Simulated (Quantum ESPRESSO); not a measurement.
# Band extrema and thermoelectric coefficients of MgCdS2 (invented, alpha-NaFeO2 type), part 5 of 7

Aim: where do the bands of MgCdS2 (invented, alpha-NaFeO2 type) have their extrema, how heavy are electrons and holes, and what Seebeck coefficient follows?

Quantum ESPRESSO 7.5; DFT PBEsol, scalar-relativistic, plane waves, GBRV ultrasoft pseudopotentials.

So far, gap on the ground-state mesh (eV): step 2 (a first look on a coarse mesh) 1.30; step 3 (relaxing the structure) 1.46. The relaxed cell has a = 3.752, c = 18.342 Å (conventional setting).

**6. Bands along a path**

The levels are followed along a path through the zone.

A path through the symmetry points, for the eye.

bands.in reads:

```
 &control
  verbosity = 'high'
    calculation='bands',
    prefix='x',
    outdir='./tmp',
    pseudo_dir='./pseudo',
 /
 &system
  nbnd = 27
    ibrav=0,
    nat=4,
    ntyp=3,
    ecutwfc=45.0,
    ecutrho=270.0,
    occupations='fixed',
 /
 &electrons
  diago_full_acc = .true.
  diago_thr_init = 1.0d-9
    conv_thr=1.0d-12,
    mixing_beta=0.7,
    electron_maxstep=100,
 /
ATOMIC_SPECIES
 Mg     24.3050  Mg.upf
 Cd    112.4140  Cd.upf
 S      32.0600  S.upf
CELL_PARAMETERS angstrom
     1.876186251    1.083216637    6.113877733
    -1.876186251    1.083216637    6.113877733
     0.000000000   -2.166433274    6.113877733
ATOMIC_POSITIONS crystal
 Mg     0.000000000   0.000000000   0.000000000
 Cd     0.500000000   0.500000000   0.500000000
 S      0.253775025   0.253775025   0.253775025
 S      0.746224975   0.746224975   0.746224975
K_POINTS crystal
 59
   0.000000000  0.000000000  0.000000000 1
   0.062500000  0.062500000  0.062500000 1
   0.125000000  0.125000000  0.125000000 1
   0.187500000  0.187500000  0.187500000 1
   0.250000000  0.250000000  0.250000000 1
   0.312500000  0.312500000  0.312500000 1
   0.375000000  0.375000000  0.375000000 1
   0.437500000  0.437500000  0.437500000 1
      [... 51 more points cut here ...]
```

Run with:

```bash
> OMP_NUM_THREADS=1 mpirun -n 4 pw.x -nk 4 -in bands.in > bands.out
```

Log:

```text
[banner, memory and clock lines left out]
Program PWSCF v.7.5

     Atomic positions and unit cell read from directory:
     ./tmp/x.save/

     Message from routine setup:
     using ibrav=0 with symmetry is DISCOURAGED, use correct ibrav instead

     G-vector sticks info

     bravais-lattice index     =            0
     lattice parameter (alat)  =      12.2575  a.u.
     unit-cell volume          =     503.1018 (a.u.)^3
     number of atoms/cell      =            4
     number of atomic types    =            3
     number of electrons       =        34.00
     number of Kohn-Sham states=           27
     kinetic-energy cutoff     =      45.0000  Ry
     charge density cutoff     =     270.0000  Ry
     Exchange-correlation= SLA  PW   PSX  PSC
                           (   1   4  10   8   0   0   0)

     celldm(1)=  12.257454  celldm(2)=   0.000000  celldm(3)=   0.000000
     celldm(4)=   0.000000  celldm(5)=   0.000000  celldm(6)=   0.000000

     crystal axes: (cart. coord. in units of alat)
               a(1) = (   0.289251   0.166999   0.942574 )
               a(2) = (  -0.289251   0.166999   0.942574 )
               a(3) = (   0.000000  -0.333998   0.942574 )

     reciprocal axes: (cart. coord. in units 2 pi/alat)
               b(1) = (  1.728604  0.998010  0.353642 )
               b(2) = ( -1.728604  0.998010  0.353642 )
               b(3) = (  0.000000 -1.996020  0.353642 )

     PseudoPot. # 1 for Mg read from file:
     ./pseudo/Mg.upf
     Pseudo is Ultrasoft, Zval = 10.0
     Using radial grid of  821 points,  7 beta functions with:
                l(1) =   0
                l(2) =   0
                l(3) =   0
                l(4) =   1
                l(5) =   1
                l(6) =   2
                l(7) =   2
     Q(r) pseudized with  8 coefficients,  rinner =    1.200   1.200   1.200
                                                       1.200   1.200

     PseudoPot. # 2 for Cd read from file:
     ./pseudo/Cd.upf
     Pseudo is Ultrasoft + core correction, Zval = 12.0
     Using radial grid of  889 points,  6 beta functions with:
                l(1) =   0
                l(2) =   0
                l(3) =   1
                l(4) =   1
                l(5) =   2
                l(6) =   2
     Q(r) pseudized with  6 coefficients,  rinner =    1.000   1.000   1.000
                                                       1.000   1.000

     PseudoPot. # 3 for S  read from file:
     ./pseudo/S.upf
     Pseudo is Ultrasoft + core correction, Zval =  6.0
     Using radial grid of  907 points,  6 beta functions with:
                l(1) =   0
                l(2) =   0
                l(3) =   1
                l(4) =   1
                l(5) =   2
                l(6) =   2
     Q(r) pseudized with  8 coefficients,  rinner =    1.300   1.300   1.300
                                                       1.300   1.300

     atomic species   valence    mass     pseudopotential
     Mg               10.00    24.30500     Mg( 1.00)
     Cd               12.00   112.41400     Cd( 1.00)
     S                 6.00    32.06000     S ( 1.00)

     12 Sym. Ops., with inversion, found

   Cartesian axes

     site n.     atom                  positions (alat units)
         1        Mg     tau(   1) = (   0.0000000   0.0000000   0.0000000  )
         2        Cd     tau(   2) = (   0.0000000   0.0000000   1.4138607  )
         3        S      tau(   3) = (   0.0000000  -0.0000000   0.7176050  )
         4        S      tau(   4) = (  -0.0000000  -0.0000000   2.1101163  )

   Crystallographic axes

     site n.     atom                  positions (cryst. coord.)
         1        Mg     tau(   1) = (  0.0000000  0.0000000  0.0000000  )
         2        Cd     tau(   2) = (  0.5000000  0.5000000  0.5000000  )
         3        S      tau(   3) = (  0.2537750  0.2537750  0.2537750  )
         4        S      tau(   4) = (  0.7462250  0.7462250  0.7462250  )

     number of k points=    59
                       cart. coord. in units 2pi/alat
        k(    1) = (   0.0000000   0.0000000   0.0000000), wk =   0.0338983
        k(    2) = (   0.0000000   0.0000000   0.0663078), wk =   0.0338983
        k(    3) = (   0.0000000   0.0000000   0.1326156), wk =   0.0338983
        k(    4) = (   0.0000000  -0.0000000   0.1989234), wk =   0.0338983
        k(    5) = (   0.0000000   0.0000000   0.2652312), wk =   0.0338983
        k(    6) = (  -0.0000000   0.0000000   0.3315390), wk =   0.0338983
        [...]

                       cryst. coord.
        k(    1) = (   0.0000000   0.0000000   0.0000000), wk =   0.0338983
        k(    2) = (   0.0625000   0.0625000   0.0625000), wk =   0.0338983
        k(    3) = (   0.1250000   0.1250000   0.1250000), wk =   0.0338983
        k(    4) = (   0.1875000   0.1875000   0.1875000), wk =   0.0338983
        k(    5) = (   0.2500000   0.2500000   0.2500000), wk =   0.0338983
        k(    6) = (   0.3125000   0.3125000   0.3125000), wk =   0.0338983
        [...]

     Dense  grid:    37681 G-vectors     FFT dimensions: (  72,  72,  72)

     Smooth grid:    20449 G-vectors     FFT dimensions: (  54,  54,  54)

     Dynamical RAM for                 wfc:       1.06 MB

     Dynamical RAM for     wfc (w. buffer):       1.06 MB

     Dynamical RAM for           str. fact:       1.72 MB

     Dynamical RAM for           local pot:       0.00 MB

     Dynamical RAM for          nlocal pot:       2.86 MB

     Dynamical RAM for                qrad:       5.28 MB

     Dynamical RAM for          rho,v,vnew:      10.27 MB

     Dynamical RAM for           G-vectors:       2.31 MB

     Dynamical RAM for          h,s,v(r/c):       0.13 MB

     Dynamical RAM for          <psi|beta>:       0.03 MB

     Dynamical RAM for                 psi:       2.11 MB

     Dynamical RAM for                hpsi:       2.11 MB

     Dynamical RAM for                spsi:       2.11 MB

     Dynamical RAM for      wfcinit/wfcrot:       2.13 MB

     Dynamical RAM for           addusdens:      30.18 MB

     The potential is recalculated from file :
     ./tmp/x.save/charge-density

     negative rho (up, down):  2.171E-02 0.000E+00
     Starting wfcs are   22 randomized atomic wfcs +    5 random wfcs

     Band Structure Calculation
     Davidson diagonalization with overlap

     Computing kpt #:     1  of    15 on this pool

     Computing kpt #:     2  of    15 on this pool

     Computing kpt #:     3  of    15 on this pool

     Computing kpt #:     4  of    15 on this pool

     Computing kpt #:     5  of    15 on this pool

     Computing kpt #:     6  of    15 on this pool

     Computing kpt #:     7  of    15 on this pool

     Computing kpt #:     8  of    15 on this pool

     Computing kpt #:     9  of    15 on this pool

     Computing kpt #:    10  of    15 on this pool

     Computing kpt #:    11  of    15 on this pool

     Computing kpt #:    12  of    15 on this pool

     Computing kpt #:    13  of    15 on this pool

     Computing kpt #:    14  of    15 on this pool

     Computing kpt #:    15  of    15 on this pool

     ethr =  1.00E-09,  avg # of iterations = 46.3

     End of band structure calculation

          k = 0.0000 0.0000 0.0000 (  2503 PWs)   bands (ev):

   -67.0856 -34.0484 -34.0405 -34.0405  -5.4205  -4.1067  -0.2048  -0.1908
    -0.1908   0.1069   0.1069   2.4593   7.0353   7.0353   7.0466   7.1146
     7.1146   9.6220  11.2912  13.7063  13.7063  15.3626  15.8168  15.8168
    16.7671  18.7005  18.7005

          k = 0.0000 0.0000 0.0663 (  2533 PWs)   bands (ev):

   -67.0856 -34.0484 -34.0405 -34.0405  -5.4109  -4.1242  -0.2006  -0.1907
    -0.1907   0.1069   0.1069   2.4909   6.9471   6.9902   6.9902   7.1592
     7.1592   9.7159  11.3028  13.7273  13.7273  15.3233  15.8245  15.8245
    16.7155  18.4956  18.4956

          k = 0.0000 0.0000 0.1326 (  2545 PWs)   bands (ev):

   -67.0856 -34.0484 -34.0405 -34.0405  -5.3821  -4.1752  -0.1903  -0.1903
    -0.1891   0.1070   0.1070   2.5848   6.6854   6.9225   6.9225   7.2254
     7.2254   9.9595  11.3366  13.7896  13.7896  15.2125  15.8443  15.8443
    16.5854  18.1104  18.1104

          k = 0.0000-0.0000 0.1989 (  2560 PWs)   bands (ev):

   -67.0856 -34.0485 -34.0405 -34.0405  -5.3347  -4.2550  -0.1897  -0.1897
    -0.1730   0.1071   0.1071   2.7389   6.3278   6.8571   6.8571   7.2886
     7.2886  10.2825  11.3892  13.8916  13.8916  15.0508  15.8641  15.8641
    16.4139  17.7225  17.7225

     [... levels at further points cut ...]
          k = 0.0000 0.0000 0.0000 (  2503 PWs)   bands (ev):

   -67.0856 -34.0484 -34.0405 -34.0405  -5.4205  -4.1067  -0.2048  -0.1908
    -0.1908   0.1069   0.1069   2.4593   7.0353   7.0353   7.0466   7.1146
     7.1146   9.6220  11.2912  13.7063  13.7063  15.3626  15.8168  15.8168
    16.7671  18.7005  18.7005

     XML data file, pseudopotentials, collected wavefunctions
```

Run time: 52 s. Hardware: 4 MPI ranks of Arm Neoverse V1, shared host; peak memory 0.11 GiB; 3.5 min of CPU time.

The electronic bands at the labelled points (eV, zero at the Fermi or highest occupied level of the dense run; v1 is the highest filled band, c1 the lowest empty one):

| point | v4 | v3 | v2 | v1 | c1 | c2 | c3 | c4 |
| --- | --- | --- | --- | --- | --- | --- | --- | --- |
| Γ | -0.41 | -0.40 | -0.34 | -0.34 | 2.17 | 3.84 | 6.26 | 6.26 |
| T | -0.77 | -0.77 | 0.00 | 0.00 | 4.07 | 4.15 | 7.01 | 7.19 |
| H2 | -2.91 | -2.81 | -1.26 | -1.10 | 3.08 | 4.29 | 6.38 | 7.05 |
| jump to H0 | -2.91 | -2.81 | -1.26 | -1.10 | 3.08 | 4.29 | 6.38 | 7.05 |
| L | -2.48 | -1.83 | -1.48 | -1.03 | 3.08 | 3.78 | 6.12 | 6.80 |
| Γ | -0.41 | -0.40 | -0.34 | -0.34 | 2.17 | 3.84 | 6.26 | 6.26 |
| S0 | -3.55 | -2.54 | -1.42 | -1.05 | 3.07 | 4.73 | 5.94 | 7.13 |
| jump to S2 | -3.55 | -2.54 | -1.42 | -1.05 | 3.07 | 4.73 | 5.94 | 7.13 |
| F | -2.02 | -1.99 | -0.25 | -0.17 | 1.32 | 3.81 | 5.05 | 6.25 |
| Γ | -0.41 | -0.40 | -0.34 | -0.34 | 2.17 | 3.84 | 6.26 | 6.26 |

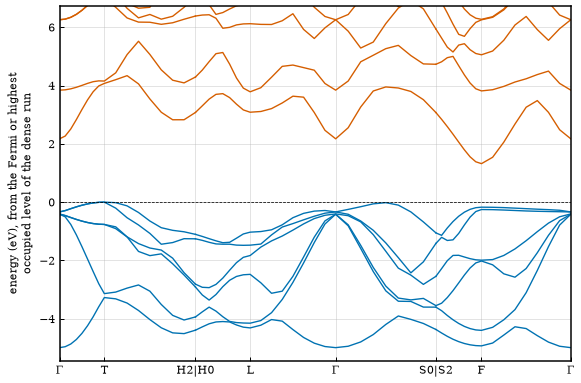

Electronic bands along the path; lines of filled and empty bands in two colours.

The path shows an indirect gap of 1.32 eV (valence top at T, conduction bottom at F). The least direct gap is 1.49 eV.

**7. Search between mesh points**

An extremum need not lie on a mesh point. Small steps around each candidate give slope and curvature, and a Newton step moves towards the true extremum.

bands.in, as its differences from that of step 6:

```diff
@@ -37,11 +37,21 @@
 K_POINTS crystal
- 59
-   0.000000000  0.000000000  0.000000000 1
-   0.062500000  0.062500000  0.062500000 1
-   0.125000000  0.125000000  0.125000000 1
-   0.187500000  0.187500000  0.187500000 1
-   0.250000000  0.250000000  0.250000000 1
-   0.312500000  0.312500000  0.312500000 1
-   0.375000000  0.375000000  0.375000000 1
-   0.437500000  0.437500000  0.437500000 1
-      [... 51 more points cut here ...]
+ 19
+   0.000000000  0.166666667 -0.166666667 1
+   0.024430912  0.142235755 -0.166666667 1
+   0.014105194  0.180771860 -0.194877054 1
+   0.079612356  0.246279023 -0.087054310 1
+   0.027249142  0.159365281 -0.186614423 1
+   0.007301385  0.139417525 -0.146718911 1
+   0.073569701  0.205685840 -0.110372230 1
+  -0.039019174  0.093096966 -0.222961104 1
+   0.066268315  0.232934982 -0.130319986 1
+  -0.046320559  0.120346108 -0.242908860 1
+  -0.024430912  0.191097579 -0.166666667 1
+  -0.014105194  0.152561473 -0.138456280 1
+  -0.079612356  0.087054310 -0.246279023 1
+  -0.027249141  0.173968052 -0.146718911 1
+  -0.007301385  0.193915808 -0.186614423 1
+  -0.073569700  0.127647493 -0.222961104 1
+   0.039019174  0.240236367 -0.110372230 1
+  -0.066268315  0.100398352 -0.203013348 1
+   0.046320559  0.212987226 -0.090424474 1
```

Log:

```text
[banner, memory and clock lines left out]
Program PWSCF v.7.5

     Atomic positions and unit cell read from directory:
     ./tmp/x.save/

     Message from routine setup:
     using ibrav=0 with symmetry is DISCOURAGED, use correct ibrav instead

     G-vector sticks info

     bravais-lattice index     =            0
     lattice parameter (alat)  =      12.2575  a.u.
     unit-cell volume          =     503.1018 (a.u.)^3
     number of atoms/cell      =            4
     number of atomic types    =            3
     number of electrons       =        34.00
     number of Kohn-Sham states=           27
     kinetic-energy cutoff     =      45.0000  Ry
     charge density cutoff     =     270.0000  Ry
     Exchange-correlation= SLA  PW   PSX  PSC
                           (   1   4  10   8   0   0   0)

     celldm(1)=  12.257454  celldm(2)=   0.000000  celldm(3)=   0.000000
     celldm(4)=   0.000000  celldm(5)=   0.000000  celldm(6)=   0.000000

     crystal axes: (cart. coord. in units of alat)
               a(1) = (   0.289251   0.166999   0.942574 )
               a(2) = (  -0.289251   0.166999   0.942574 )
               a(3) = (   0.000000  -0.333998   0.942574 )

     reciprocal axes: (cart. coord. in units 2 pi/alat)
               b(1) = (  1.728604  0.998010  0.353642 )
               b(2) = ( -1.728604  0.998010  0.353642 )
               b(3) = (  0.000000 -1.996020  0.353642 )

     PseudoPot. # 1 for Mg read from file:
     ./pseudo/Mg.upf
     Pseudo is Ultrasoft, Zval = 10.0
     Using radial grid of  821 points,  7 beta functions with:
                l(1) =   0
                l(2) =   0
                l(3) =   0
                l(4) =   1
                l(5) =   1
                l(6) =   2
                l(7) =   2
     Q(r) pseudized with  8 coefficients,  rinner =    1.200   1.200   1.200
                                                       1.200   1.200

     PseudoPot. # 2 for Cd read from file:
     ./pseudo/Cd.upf
     Pseudo is Ultrasoft + core correction, Zval = 12.0
     Using radial grid of  889 points,  6 beta functions with:
                l(1) =   0
                l(2) =   0
                l(3) =   1
                l(4) =   1
                l(5) =   2
                l(6) =   2
     Q(r) pseudized with  6 coefficients,  rinner =    1.000   1.000   1.000
                                                       1.000   1.000

     PseudoPot. # 3 for S  read from file:
     ./pseudo/S.upf
     Pseudo is Ultrasoft + core correction, Zval =  6.0
     Using radial grid of  907 points,  6 beta functions with:
                l(1) =   0
                l(2) =   0
                l(3) =   1
                l(4) =   1
                l(5) =   2
                l(6) =   2
     Q(r) pseudized with  8 coefficients,  rinner =    1.300   1.300   1.300
                                                       1.300   1.300

     atomic species   valence    mass     pseudopotential
     Mg               10.00    24.30500     Mg( 1.00)
     Cd               12.00   112.41400     Cd( 1.00)
     S                 6.00    32.06000     S ( 1.00)

     12 Sym. Ops., with inversion, found

   Cartesian axes

     site n.     atom                  positions (alat units)
         1        Mg     tau(   1) = (   0.0000000   0.0000000   0.0000000  )
         2        Cd     tau(   2) = (   0.0000000   0.0000000   1.4138607  )
         3        S      tau(   3) = (   0.0000000  -0.0000000   0.7176050  )
         4        S      tau(   4) = (  -0.0000000  -0.0000000   2.1101163  )

   Crystallographic axes

     site n.     atom                  positions (cryst. coord.)
         1        Mg     tau(   1) = (  0.0000000  0.0000000  0.0000000  )
         2        Cd     tau(   2) = (  0.5000000  0.5000000  0.5000000  )
         3        S      tau(   3) = (  0.2537750  0.2537750  0.2537750  )
         4        S      tau(   4) = (  0.7462250  0.7462250  0.7462250  )

     number of k points=    19
                       cart. coord. in units 2pi/alat
        k(    1) = (  -0.2881006   0.4990049  -0.0000000), wk =   0.1052632
        k(    2) = (  -0.2036379   0.4990049  -0.0000000), wk =   0.1052632
        k(    3) = (  -0.2881006   0.5834677  -0.0000000), wk =   0.1052632
        k(    4) = (  -0.2881006   0.4990049   0.0844627), wk =   0.1052632
        k(    5) = (  -0.2283765   0.5587291  -0.0000000), wk =   0.1052632
        k(    6) = (  -0.2283765   0.4392808  -0.0000000), wk =   0.1052632
        [...]

                       cryst. coord.
        k(    1) = (   0.0000000   0.1666667  -0.1666667), wk =   0.1052632
        k(    2) = (   0.0244309   0.1422358  -0.1666667), wk =   0.1052632
        k(    3) = (   0.0141052   0.1807719  -0.1948771), wk =   0.1052632
        k(    4) = (   0.0796124   0.2462790  -0.0870543), wk =   0.1052632
        k(    5) = (   0.0272491   0.1593653  -0.1866144), wk =   0.1052632
        k(    6) = (   0.0073014   0.1394175  -0.1467189), wk =   0.1052632
        [...]

     Dense  grid:    37681 G-vectors     FFT dimensions: (  72,  72,  72)

     Smooth grid:    20449 G-vectors     FFT dimensions: (  54,  54,  54)

     Dynamical RAM for                 wfc:       1.06 MB

     Dynamical RAM for     wfc (w. buffer):       1.06 MB

     Dynamical RAM for           str. fact:       1.72 MB

     Dynamical RAM for           local pot:       0.00 MB

     Dynamical RAM for          nlocal pot:       2.86 MB

     Dynamical RAM for                qrad:       5.28 MB

     Dynamical RAM for          rho,v,vnew:      10.27 MB

     Dynamical RAM for           G-vectors:       2.31 MB

     Dynamical RAM for          h,s,v(r/c):       0.13 MB

     Dynamical RAM for          <psi|beta>:       0.03 MB

     Dynamical RAM for                 psi:       2.11 MB

     Dynamical RAM for                hpsi:       2.11 MB

     Dynamical RAM for                spsi:       2.11 MB

     Dynamical RAM for      wfcinit/wfcrot:       2.13 MB

     Dynamical RAM for           addusdens:      30.18 MB

     The potential is recalculated from file :
     ./tmp/x.save/charge-density

     negative rho (up, down):  2.171E-02 0.000E+00
     Starting wfcs are   22 randomized atomic wfcs +    5 random wfcs

     Band Structure Calculation
     Davidson diagonalization with overlap

     Computing kpt #:     1  of     5 on this pool

     Computing kpt #:     2  of     5 on this pool

     Computing kpt #:     3  of     5 on this pool

     Computing kpt #:     4  of     5 on this pool

     Computing kpt #:     5  of     5 on this pool

     ethr =  1.00E-09,  avg # of iterations = 59.6

     End of band structure calculation

          k =-0.2881 0.4990-0.0000 (  2573 PWs)   bands (ev):

   -67.0855 -34.0481 -34.0428 -34.0414  -4.7856  -4.0180  -0.1585  -0.0695
     0.0066   0.1613   0.1805   3.2086   4.4781   4.6391   5.8383   6.1090
     7.4331  11.3999  12.6757  13.4983  14.5479  14.5590  14.9570  15.6952
    15.8931  16.9233  19.2764

          k =-0.2036 0.4990-0.0000 (  2565 PWs)   bands (ev):

   -67.0855 -34.0481 -34.0427 -34.0412  -4.8549  -4.0252  -0.1552  -0.0845
     0.0037   0.1431   0.1670   3.1162   4.6090   4.7531   6.0357   6.3012
     7.4002  11.2959  12.4479  13.5138  14.5660  14.6887  15.1540  15.7171
    15.9875  16.8744  19.0531

          k =-0.2881 0.5835-0.0000 (  2563 PWs)   bands (ev):

   -67.0855 -34.0480 -34.0432 -34.0416  -4.6448  -4.0061  -0.1595  -0.0685
     0.0281   0.1842   0.2239   3.3915   4.2095   4.3682   5.5600   5.8915
     7.4101  11.3604  12.7852  13.7683  14.2897  14.6181  14.8317  15.4665
    15.8999  17.1785  19.5672

          k =-0.2881 0.4990 0.0845 (  2572 PWs)   bands (ev):

   -67.0855 -34.0481 -34.0428 -34.0414  -4.7753  -4.0304  -0.1581  -0.0717
     0.0073   0.1604   0.1731   3.2228   4.4516   4.6752   5.8368   6.1680
     7.3711  11.3712  12.6926  13.5358  14.2509  14.5442  15.1697  15.4759
    16.1630  16.9709  19.2783

     [... levels at further points cut ...]
          k =-0.2881 0.4393 0.0597 (  2570 PWs)   bands (ev):

   -67.0855 -34.0481 -34.0426 -34.0412  -4.8746  -4.0337  -0.1592  -0.0807
    -0.0056   0.1406   0.1544   3.1018   4.6860   4.8465   6.0729   6.2729
     7.3706  11.3791  12.6074  13.3014  14.5206  14.5386  15.3232  15.7444
    15.9698  16.7760  19.0979

     XML data file, pseudopotentials, collected wavefunctions
```

Run time: 20 s. Hardware: 4 MPI ranks; peak memory 0.11 GiB.

[end of part 5 of 7]

[Launcher and loader lines and one remark on files are left out of these logs.]

[Logs are printed without paths, hosts, clocks, repeated set-up lines and the standing remarks that a program may print on its own settings, such as how far it seeks lower states.]

[Hosts, paths, dates, database ids (printed as entryN), source tags and the programs' standing remarks are cut or masked in the printed files.]
